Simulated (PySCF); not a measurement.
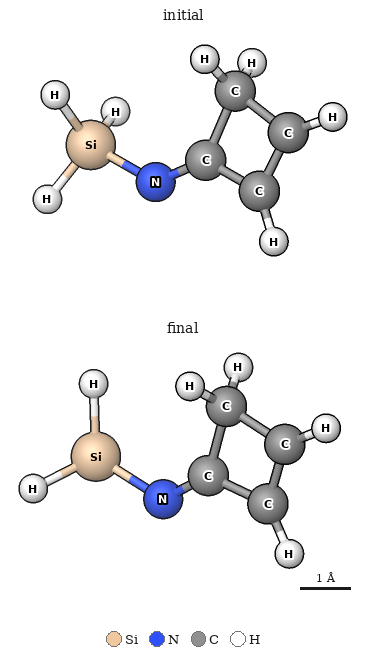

The structure of C₄H₇NSi before (top) and after (bottom) a relaxation, at one scale.

A ball-and-stick model, seen at a tilt.

The start comes from GFN2-xTB. Its atoms were then displaced at random by about 0.01 Å.

All numbers below come from PySCF, PBE0-D3(BJ)/def2-SVP geometry optimisation, gas phase. 

> What changed between the two?

An H atom moves most after the best rigid fit: 1.06 Å. Largest moves by element: H 1.06 Å, N 0.29 Å, C 0.26 Å, Si 0.11 Å. Some distances before and after: H–Si 1.428 → 1.492 Å, C–C 1.418 → 1.477 Å, H–Si 1.449 → 1.492 Å, C–H 1.074 → 1.103 Å. Among the angles between lasting bonds that change: Si–N–C 134.2° → 127.2°, N–Si–H 103.6° → 108.4°, H–Si–H 113.1° → 108.8°. Among other motions, torsion angles change about N–Si by about 55°. After 11 geometry steps the energy has fallen by 0.270 eV. The run took 73 s on 1 thread of Arm Neoverse V1, with other jobs on the host.
